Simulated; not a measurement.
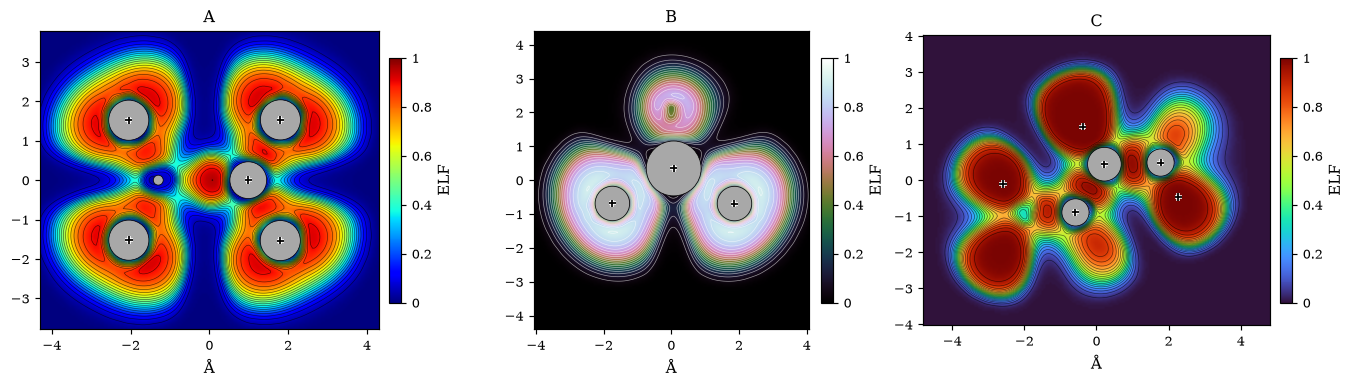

The ELF of 3 systems, each on a plane through atoms (crosses mark nuclei in the plane; grey discs cover the cores).

All numbers below come from RKS PBE0-D4/def2-TZVPP.

System 1: AlCl$_{2}$HO$_{2}$···H$_{2}$, the plane of atoms Cl3, Al1 and Cl4. The product side of a reaction path; geometry: PBE0-D4/def2-TZVP.

```xyz
8

Al    0.6267   -0.7305    0.3926
H    -2.2398    0.6992   -0.0823
Cl    0.2617   -1.7979   -1.3608
Cl   -0.3246   -1.2615    2.1563
H    -2.1927    0.2769   -0.6973
O     2.0332    0.3242    0.4204
O     0.8300    1.1270    0.0471
H     1.0054    1.3625   -0.8759
```

System 2: C$_{3}$H$_{9}$B, the plane of atoms C2, B1 and C4. The reactant side of a reaction path; geometry: PBE0-D4/def2-TZVP.

```xyz
13

B    -0.3967    0.6882    0.0904
C     0.5014   -0.5854    0.1113
C    -0.1070   -1.8803    0.6327
C    -0.0546    1.9419   -0.7699
H    -0.7746    1.9512   -1.6028
H    -1.3893    0.7166    0.7740
H     0.9881   -0.7338   -0.8611
H     1.3352   -0.2751    0.7688
H     0.6303   -2.6836    0.7088
H    -0.5472   -1.7363    1.6225
H    -0.9058   -2.2320   -0.0254
H     0.9462    1.9447   -1.2086
H    -0.2260    2.8837   -0.2405
```

System 3: BCl$_{3}$···BCl$_{2}$H, the plane of atoms Cl7, B5 and Cl8. A transition-state structure; geometry: PBE0-D4/def2-TZVP.

```xyz
8

B    -0.8136   -0.7407   -0.3860
Cl   -0.7338   -0.7147    1.4321
Cl   -0.0999   -2.1328   -1.1849
Cl   -2.1624    0.1068   -1.1267
B     0.8129    0.7400    0.3762
H     0.3265    0.3164   -0.6828
Cl    0.2955    2.3380    0.8134
Cl    2.3747    0.0869    0.7587
```

### Which map belongs to which system?

Panel A is system 3, BCl$_{3}$···BCl$_{2}$H: the plane holds Cl and B. B–Cl (1.74 Å): the ELF peaks at about 0.90 between the atoms: a shared but strongly polarised pair. Panel B is system 1, AlCl$_{2}$HO$_{2}$···H$_{2}$: the plane holds Al and Cl. Al–Cl (2.07 Å): the ELF peaks at about 0.85 in the valence shell of Cl, 0.9 Å from its nucleus, and is about 0.80 at the midpoint. Panel C is system 2, C$_{3}$H$_{9}$B: the plane holds B, C and H. C–B (1.56 Å): the ELF peaks at about 1 between the atoms; localised, covalent bonding.

Timing: 3 timed runs behind this (PBE0-D4/def2-TZVPP; inputs of 8 to 13 atoms) took 2.9 to 8 s of wall time each, on 4 to 8 threads of Arm Neoverse V2 or Intel Xeon at 2.5 GHz. Launch command of the longest: `dft run in.yaml --threads 8 --pin off --events-out ev --progress --plain --max-ram 19148MiB`. The hosts were shared, so the times are rough. The program was a development build.
